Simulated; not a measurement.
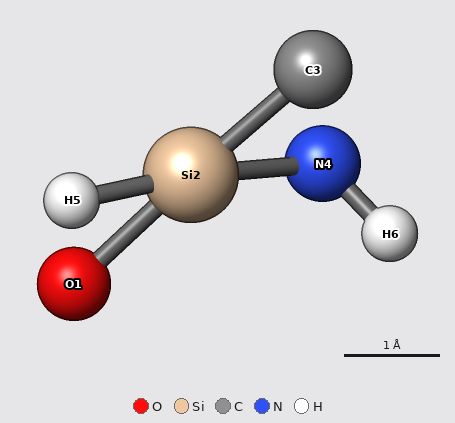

**Figure 1.** The structure as given in the input (ball-and-stick view, seen at a tilt; atoms are numbered from 1 in the order of the input).

**Run report: CH$_{2}$NOSi (charge −1), geometry relaxation**

The run: geometry relaxation of CH$_{2}$NOSi, charge −1. Method and program: RKS BHLYP-D4/def2-SVP.

It belongs to a series of runs on one base structure; here: end point B relaxed. Figures and captions count atoms from 1; the log counts them from 0 in places.

### The input
```yaml
crystal:
  periodic: [false, false, false]
  atoms:
    - { symbol: O, position_ang: [-0.70146, 1.25648, -0.96345] }
    - { symbol: Si, position_ang: [-0.40121, -0.19648, -0.11933] }
    - { symbol: C, position_ang: [-0.04203, -1.6916, 0.67752] }
    - { symbol: "N", position_ang: [0.80993, -0.25965, 1.1567] }
    - { symbol: H, position_ang: [-1.35764, 0.16247, -1.13421] }
    - { symbol: H, position_ang: [1.77944, -0.30908, 0.80565] }
total_charge: -1
basis:
  gaussian: { orbitals: def2-SVP }
hamiltonian:
  xc: { name: BHLYP }
  dispersion: d4
relax:
  f_tol: 0.02
  max_steps: 50
```

Hardware: 1 thread of Arm Neoverse V2, 24 GiB of memory available, shared host.

Launched with:
```bash
dft run input.yaml --threads 1 --pin off --max-ram 2048MiB --backend cpu --events-out ev --progress --plain --runs-dir out
```

### Output
```
The last accepted step is kept in [file] (removed where the run ends without a failure and the disk answers)
Engine: dft, aarch64-unknown-linux-gnu
Functional definition: BHLYP
  parameter a = 0.5
  exchange = (1 - a)*b88_x + a*exact_x
  correlation = lyp_c
744 factors; integrals over basis functions are off by at most 3.5e-4 eV
mean field evaluation 1: about -12463.2962 eV, gradient 3.7e1 eV
mean field evaluation 2: about -12445.8758 eV, gradient 8.2e1 eV
mean field evaluation 4: about -12467.3185 eV, gradient 6.6e0 eV
mean field evaluation 8: about -12467.4719 eV, gradient 6.9e-1 eV
mean field evaluation 16: about -12467.4999 eV, gradient 6.2e-3 eV
mean field evaluation 32: about -12467.4463 eV, gradient 3.7e0 eV
mean field -12467.49989249 eV, -458.1721702741 hartree, gradient 5.7e-5 eV, S^2 0.000000; 2 other end points of the search recorded, 0 dependent functions left out
the calculation of the forces begins
reference -12467.50002394 eV, -458.1721751046 hartree; 19, 19 occupied and 51, 51 virtual orbitals, 744 factors
relax step   1: F+E_penalty+E_count = -12467.66289815 eV  Δ(F+E_penalty+E_count) = +0.000e0 eV  max|allowed force component| = 2.912e0 eV/Å  Δτ_max = 0.0000 Å  (64 SCF iters, accepted)
these checks for a lower state are left out or cut short: starts, cluster_reference, orbital_swaps, neighbouring_geometries, increment
744 factors; integrals over basis functions are off by at most 3.3e-4 eV
mean field -12468.36269581 eV, -458.2038777113 hartree, gradient 4.7e-5 eV, S^2 0.000000; 0 other end points of the search recorded, 0 dependent functions left out
[... from here on the field's lines of each further geometry are left out, up to the last ...]
relax step   2: F+E_penalty+E_count = -12468.52620183 eV  Δ(F+E_penalty+E_count) = -8.633e-1 eV  max|allowed force component| = 2.822e0 eV/Å  Δτ_max = 0.1925 Å  (43 SCF iters, accepted)
relax step   3: F+E_penalty+E_count = -12469.76504323 eV  Δ(F+E_penalty+E_count) = -1.239e0 eV  max|allowed force component| = 2.806e0 eV/Å  Δτ_max = 0.1998 Å  (41 SCF iters, accepted)
relax step   4: F+E_penalty+E_count = -12470.49332609 eV  Δ(F+E_penalty+E_count) = -7.283e-1 eV  max|allowed force component| = 5.512e0 eV/Å  Δτ_max = 0.1951 Å  (44 SCF iters, accepted)
relax step   5: F+E_penalty+E_count = -12471.73327175 eV  Δ(F+E_penalty+E_count) = -1.240e0 eV  max|allowed force component| = 3.864e0 eV/Å  Δτ_max = 0.1948 Å  (43 SCF iters, accepted)
relax step   6: F+E_penalty+E_count = -12472.67857431 eV  Δ(F+E_penalty+E_count) = -9.453e-1 eV  max|allowed force component| = 3.132e0 eV/Å  Δτ_max = 0.1946 Å  (39 SCF iters, accepted)
relax step   7: F+E_penalty+E_count = -12473.26320891 eV  Δ(F+E_penalty+E_count) = -5.846e-1 eV  max|allowed force component| = 2.455e0 eV/Å  Δτ_max = 0.1950 Å  (41 SCF iters, accepted)
relax step   8: F+E_penalty+E_count = -12473.66588206 eV  Δ(F+E_penalty+E_count) = -4.027e-1 eV  max|allowed force component| = 1.213e0 eV/Å  Δτ_max = 0.2000 Å  (40 SCF iters, accepted)
relax step   9: F+E_penalty+E_count = -12473.87654377 eV  Δ(F+E_penalty+E_count) = -2.107e-1 eV  max|allowed force component| = 1.154e0 eV/Å  Δτ_max = 0.1664 Å  (35 SCF iters, accepted)
relax step  10: F+E_penalty+E_count = -12473.92744856 eV  Δ(F+E_penalty+E_count) = -5.090e-2 eV  max|allowed force component| = 6.406e-1 eV/Å  Δτ_max = 0.0795 Å  (35 SCF iters, accepted)
relax step  11: F+E_penalty+E_count = -12473.94876117 eV  Δ(F+E_penalty+E_count) = -2.131e-2 eV  max|allowed force component| = 1.853e-1 eV/Å  Δτ_max = 0.0592 Å  (33 SCF iters, accepted)
relax step  12: F+E_penalty+E_count = -12473.95352070 eV  Δ(F+E_penalty+E_count) = -4.760e-3 eV  max|allowed force component| = 2.599e-1 eV/Å  Δτ_max = 0.0777 Å  (34 SCF iters, accepted)
relax step  13: F+E_penalty+E_count = -12473.95622123 eV  Δ(F+E_penalty+E_count) = -2.701e-3 eV  max|allowed force component| = 2.709e-1 eV/Å  Δτ_max = 0.0261 Å  (34 SCF iters, accepted)
relax step  14: F+E_penalty+E_count = -12473.87842884 eV  Δ(F+E_penalty+E_count) = +7.779e-2 eV  max|allowed force component| = 2.175e0 eV/Å  Δτ_max = 0.1635 Å  (34 SCF iters, rejected (line search))
relax step  15: F+E_penalty+E_count = -12473.95824914 eV  Δ(F+E_penalty+E_count) = -2.028e-3 eV  max|allowed force component| = 1.307e-1 eV/Å  Δτ_max = 0.0460 Å  (34 SCF iters, accepted)
relax step  16: F+E_penalty+E_count = -12473.95850912 eV  Δ(F+E_penalty+E_count) = -2.600e-4 eV  max|allowed force component| = 3.097e-2 eV/Å  Δτ_max = 0.0117 Å  (34 SCF iters, accepted)
the calculation of the forces begins
reference -12473.78130109 eV, -458.4030077824 hartree; 19, 19 occupied and 51, 51 virtual orbitals, 745 factors
relax step  17: F+E_penalty+E_count = -12473.95875004 eV  Δ(F+E_penalty+E_count) = -2.409e-4 eV  max|allowed force component| = 1.214e-2 eV/Å  Δτ_max = 0.0062 Å  (27 SCF iters, accepted)
745 factors; integrals over basis functions are off by at most 8.8e-4 eV
mean field evaluation 160: about -12473.7812 eV, gradient 8.5e-3 eV
```

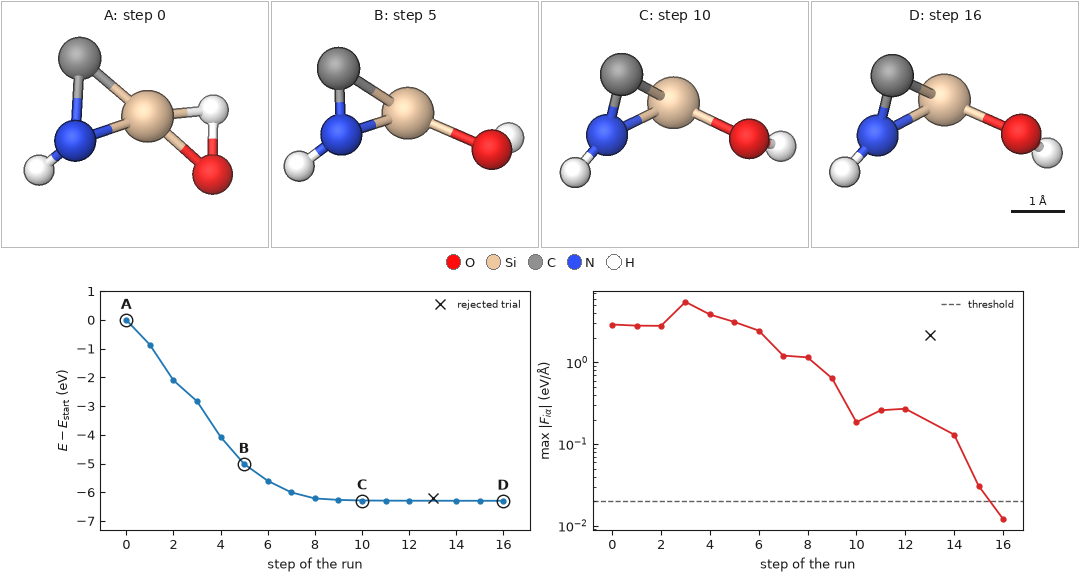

**Figure 2.** Frames of the relaxation (ball-and-stick view, seen at an oblique angle) above the curves, on which the letters mark them (the first geometry is step 0 here and step 1 in the log).

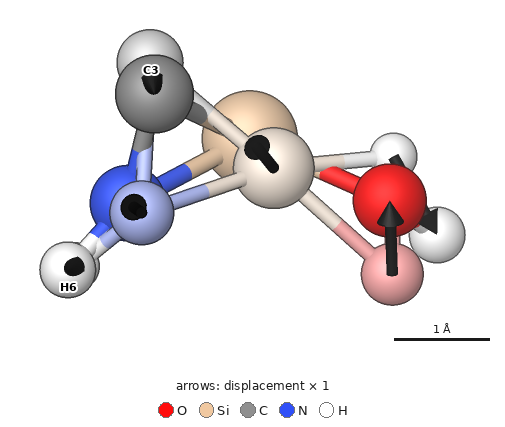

**Figure 3.** Start (faint) and end (solid) with the displacements as black arrows, at true length (ball-and-stick view, seen at an oblique angle). The two geometries are laid on each other by the best rigid fit. Over 16 geometry steps the energy falls by 6.296 eV. Largest force component: 2.9 eV/Å at the start, 0.012 eV/Å at the end. The line search rejected the trial step at point 13 (counted from 0) and went back. The atom that moves furthest after the best rigid fit is H5 (0.95 Å). Largest moves by element: H 0.95 Å, O 0.84 Å, Si 0.81 Å, C 0.75 Å, N 0.59 Å. Among the contacts that change: Si2–H5 1.440 → 2.220 Å, C3–N4 1.734 → 1.295 Å, O1–H5 1.287 → 0.952 Å, Si2–C3 1.732 → 1.975 Å. New bonds form: O1–H5 (1.29 → 0.95 Å). Bonds break: Si2–H5 (1.44 → 2.22 Å). Among the angles that change: O1–Si2–C3 177.2° → 101.2°, Si2–O1–H5 55.4° → 106.8°, Si2–N4–H6 113.7° → 157.1°. (Atoms are counted from 1 in the order of the input.)

```
mean field -12473.78116402 eV, -458.4030027451 hartree, gradient 2.0e-5 eV, S^2 0.000000; 1 other end points of the search recorded, 0 dependent functions left out
the calculation of the forces begins
reference -12473.78130109 eV, -458.4030077824 hartree; 19, 19 occupied and 51, 51 virtual orbitals, 745 factors
Total energy: -12473.95888711 eV, -458.4095339482 hartree
Atom 0 at    -1.163998     0.715996    -0.567850 Å, force     0.002864     0.002021     0.004991 eV/Å
Atom 1 at    -0.274724    -0.788211    -0.643646 Å, force     0.003887    -0.012145     0.009701 eV/Å
Atom 2 at    -0.023241    -1.182958     1.275101 Å, force     0.005588     0.006241    -0.011890 eV/Å
Atom 3 at     0.961979    -0.583573     0.685222 Å, force    -0.009151    -0.005149    -0.002301 eV/Å
Atom 4 at    -1.227279     1.042882    -1.460235 Å, force    -0.003786     0.006131    -0.004687 eV/Å
Atom 5 at     1.814293    -0.241996     1.134287 Å, force     0.000598     0.002901     0.004186 eV/Å
Dipole moment:     0.319535     0.519015    -0.342545 e Å
```

### Trajectory as extended XYZ (Å, eV, eV/Å), 17 frames, from step=1 to step=17
```
6
Properties=species:S:1:pos:R:3:forces:R:3 step=1 energy=-12467.66290
O    -0.7015    1.2565   -0.9635   -1.3832  -2.8539   1.0708
Si   -0.4012   -0.1965   -0.1193    2.6328   1.6255   1.2430
C    -0.0420   -1.6916    0.6775    0.5327  -0.1155   1.6723
N     0.8099   -0.2596    1.1567   -0.1892  -1.3040  -1.3401
H    -1.3576    0.1625   -1.1342   -1.1054   2.5967  -2.9121
H     1.7794   -0.3091    0.8056   -0.4877   0.0511   0.2660
6
Properties=species:S:1:pos:R:3:forces:R:3 step=2 energy=-12468.52620
O    -0.8122    1.2577   -0.8669   -1.3363  -2.8218   0.2919
Si   -0.4006   -0.1853   -0.0892    1.1485   0.9158   0.0005
C    -0.0482   -1.6706    0.7842    0.6028   0.6461   1.5062
N     0.8464   -0.2804    1.1357   -0.5550  -1.3551  -1.1231
H    -1.2973    0.1909   -1.3148    0.2337   2.6221  -0.9669
H     1.7990   -0.3503    0.7738   -0.0938  -0.0070   0.2915
6
Properties=species:S:1:pos:R:3:forces:R:3 step=3 energy=-12469.76504
O    -0.9513    1.1754   -0.8401   -1.2031  -1.3493  -0.4722
Si   -0.3817   -0.2063   -0.0979    1.0406  -1.5681  -0.6289
C    -0.0196   -1.6385    0.9121    0.6612   1.1437   1.3422
N     0.8622   -0.3277    1.1043   -0.5550  -0.8637  -0.1313
H    -1.2395    0.3440   -1.4295   -0.1617   2.8061  -0.3104
H     1.8170   -0.3848    0.7738    0.2180  -0.1688   0.2006
6
Properties=species:S:1:pos:R:3:forces:R:3 step=4 energy=-12470.49333
O    -1.0402    1.0879   -0.8477    0.6889   4.8659   5.5125
Si   -0.3431   -0.2729   -0.1555    0.3619  -2.2148  -2.7028
C     0.0357   -1.5992    1.0322    0.8239   1.3118   1.7624
N     0.8556   -0.3741    1.0823   -0.2240  -0.8714   0.1592
H    -1.2469    0.5292   -1.4903   -1.9916  -2.8862  -5.3552
H     1.8260   -0.4088    0.8019    0.3409  -0.2054   0.6240
6
Properties=species:S:1:pos:R:3:forces:R:3 step=5 energy=-12471.73327
O    -1.0918    1.0924   -0.7491   -1.1818  -0.7394  -1.5998
Si   -0.2953   -0.3439   -0.2401   -0.6972  -1.2644  -3.8637
C     0.0874   -1.5318    1.1717   -0.0106   0.3343   1.7804
N     0.8510   -0.4252    1.0477    0.8290  -0.0811  -0.3728
H    -1.3056    0.6193   -1.6527    0.5404   1.7956   2.7770
H     1.8413   -0.4486    0.8454    0.5202  -0.0449   1.2789
6
Properties=species:S:1:pos:R:3:forces:R:3 step=6 energy=-12472.67857
O    -1.1357    1.0522   -0.7229   -0.4304  -1.2096  -1.4693
Si   -0.2312   -0.4500   -0.3901   -1.1867  -0.4584  -2.6557
C     0.1138   -1.4605    1.2771   -1.8681  -1.2125   1.3139
N     0.8407   -0.4570    0.9794    3.1317   1.4349  -1.0552
H    -1.3715    0.7506   -1.6667    0.5231   1.0490   2.5770
H     1.8710   -0.4731    0.9460   -0.1696   0.3966   1.2894
6
Properties=species:S:1:pos:R:3:forces:R:3 step=7 energy=-12473.26321
O    -1.1350    0.9949   -0.6757    0.2816  -1.4561  -0.9096
Si   -0.2021   -0.5616   -0.5472   -0.9786   0.2504  -0.4214
C     0.0373   -1.4012    1.3323    0.9195   2.4548  -1.3894
N     0.8674   -0.4401    0.8520    1.6191  -2.4268   1.3618
H    -1.4087    0.8251   -1.6052    0.2052   0.5785   1.3275
H     1.9281   -0.4548    1.0667   -2.0468   0.5992   0.0312
6
Properties=species:S:1:pos:R:3:forces:R:3 step=8 energy=-12473.66588
O    -1.0662    0.8637   -0.7235   -0.4398   0.7956   0.2418
Si   -0.1824   -0.6182   -0.5981   -0.2746  -1.2129  -0.6399
C     0.0357   -1.3023    1.3563   -0.2021   0.7952  -0.9960
N     0.9452   -0.5610    0.7846    0.2924  -0.2282   0.7362
H    -1.5266    0.9817   -1.5655    0.6345  -0.4731   0.6821
H     1.8812   -0.4018    1.1690   -0.0104   0.3234  -0.0242
6
Properties=species:S:1:pos:R:3:forces:R:3 step=9 energy=-12473.87654
O    -1.0222    0.8029   -0.5902   -0.0567  -0.0078  -0.3942
Si   -0.1750   -0.7316   -0.7029   -0.4568  -0.0125   0.6051
C    -0.0514   -1.1745    1.2949   -0.1371  -0.0351  -0.7911
N     0.9282   -0.5727    0.7044    1.1537  -0.0491   0.8021
H    -1.4233    0.9534   -1.4460    0.1217   0.0171   0.1810
H     1.8308   -0.3152    1.1627   -0.6248   0.0874  -0.4029
6
Properties=species:S:1:pos:R:3:forces:R:3 step=10 energy=-12473.92745
O    -1.0069    0.7997   -0.5888   -0.2610   0.0875  -0.3233
Si   -0.2295   -0.7672   -0.6695   -0.0796  -0.0490   0.2235
C    -0.0349   -1.2131    1.2869   -0.0840   0.1103  -0.3999
N     0.9397   -0.6002    0.6952    0.6406   0.1411   0.4564
H    -1.3825    0.9854   -1.4520    0.2021  -0.1069   0.3221
H     1.8012   -0.2423    1.1510   -0.4180  -0.1830  -0.2789
6
Properties=species:S:1:pos:R:3:forces:R:3 step=11 energy=-12473.94876
O    -1.0632    0.7850   -0.5780   -0.0599  -0.0180  -0.0309
Si   -0.2412   -0.7608   -0.6512   -0.0477  -0.0499  -0.0048
C    -0.0375   -1.2010    1.2735    0.0026   0.0466  -0.0519
N     0.9595   -0.6065    0.6980    0.1853   0.1750   0.0402
H    -1.3408    0.9913   -1.4672    0.0712  -0.0198   0.0762
H     1.8103   -0.2459    1.1478   -0.1514  -0.1338  -0.0289
6
Properties=species:S:1:pos:R:3:forces:R:3 step=12 energy=-12473.95352
O    -1.1285    0.7431   -0.5740    0.0466  -0.1005   0.2414
Si   -0.2495   -0.7693   -0.6504   -0.0850   0.0310   0.0699
C    -0.0340   -1.1844    1.2731    0.2494   0.1586  -0.2229
N     0.9604   -0.5756    0.6943   -0.0907  -0.2121   0.1983
H    -1.2879    1.0176   -1.4670   -0.0187   0.0823  -0.2599
H     1.8265   -0.2692    1.1469   -0.1016   0.0408  -0.0268
6
Properties=species:S:1:pos:R:3:forces:R:3 step=13 energy=-12473.95622
O    -1.1425    0.7322   -0.5736    0.0340  -0.1015   0.2709
Si   -0.2598   -0.7778   -0.6462   -0.0600   0.0271   0.0097
C    -0.0284   -1.1857    1.2742    0.1360   0.1016  -0.1264
N     0.9601   -0.5774    0.6911   -0.0136  -0.1249   0.1403
H    -1.2648    1.0296   -1.4650   -0.0131   0.0771  -0.2648
H     1.8224   -0.2588    1.1424   -0.0832   0.0207  -0.0297
6
Properties=species:S:1:pos:R:3:forces:R:3 step=14 energy=-12473.87843 accepted=F
O    -1.2521    0.6499   -0.5667    0.3607   1.1994  -2.1258
Si   -0.3124   -0.8220   -0.6296    0.1074  -0.0540  -0.1273
C    -0.0038   -1.1761    1.2812   -0.1369  -0.0934   0.1838
N     0.9638   -0.5752    0.6730    0.0225   0.0878  -0.0587
H    -1.1205    1.1056   -1.4542   -0.3692  -1.1415   2.1750
H     1.8119   -0.2200    1.1193    0.0155   0.0019  -0.0469
6
Properties=species:S:1:pos:R:3:forces:R:3 step=15 energy=-12473.95825
O    -1.1624    0.7163   -0.5673   -0.0171  -0.0223   0.1297
Si   -0.2787   -0.7890   -0.6417    0.0282  -0.0307  -0.0139
C    -0.0216   -1.1883    1.2746    0.0335   0.0455  -0.0174
N     0.9583   -0.5790    0.6843   -0.0252  -0.0582   0.0254
H    -1.2208    1.0412   -1.4581   -0.0212   0.0590  -0.1307
H     1.8123   -0.2391    1.1310    0.0018   0.0067   0.0069
6
Properties=species:S:1:pos:R:3:forces:R:3 step=16 energy=-12473.95851
O    -1.1666    0.7153   -0.5690    0.0180   0.0105  -0.0006
Si   -0.2698   -0.7846   -0.6447   -0.0310  -0.0310   0.0085
C    -0.0248   -1.1788    1.2756   -0.0112  -0.0204  -0.0199
N     0.9635   -0.5849    0.6862    0.0166   0.0218   0.0038
H    -1.2320    1.0423   -1.4613   -0.0002   0.0045   0.0005
H     1.8167   -0.2471    1.1360    0.0077   0.0146   0.0077
6
Properties=species:S:1:pos:R:3:forces:R:3 step=17 energy=-12473.95875
O    -1.1640    0.7160   -0.5678    0.0029   0.0020   0.0050
Si   -0.2747   -0.7882   -0.6436    0.0039  -0.0121   0.0097
C    -0.0232   -1.1830    1.2751    0.0056   0.0062  -0.0119
N     0.9620   -0.5836    0.6852   -0.0092  -0.0051  -0.0023
H    -1.2273    1.0429   -1.4602   -0.0038   0.0061  -0.0047
H     1.8143   -0.2420    1.1343    0.0006   0.0029   0.0042
```

### Key numbers

- outcome: converged
- total energy: −12473.9589 eV
- mean-field energy: −12473.7813 eV
- largest force (length of the vector) at the end: 0.016 eV/Å
- wall time: 38 s
- peak memory: 0.16 GiB
